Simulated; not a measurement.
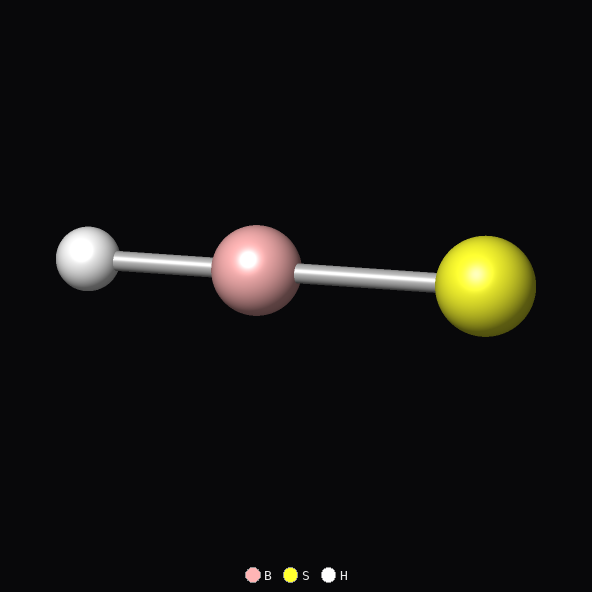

The computed structure is the end point of a PBE0-D4/def2-TZVP optimisation. Properties computed with RKS PBE0-D4/def2-TZVP.

What is the dipole moment?

1.42 D.

Give the harmonic zero-point energy at this level.

33.0 kJ/mol.

Time and hardware: a run of the PBE0-D4/def2-TZVP vibrational analysis behind this (3 atoms in its input) took 4 s of wall time on 4 threads of Arm Neoverse V1. The host was shared, so the time is rough. The program was a development build.
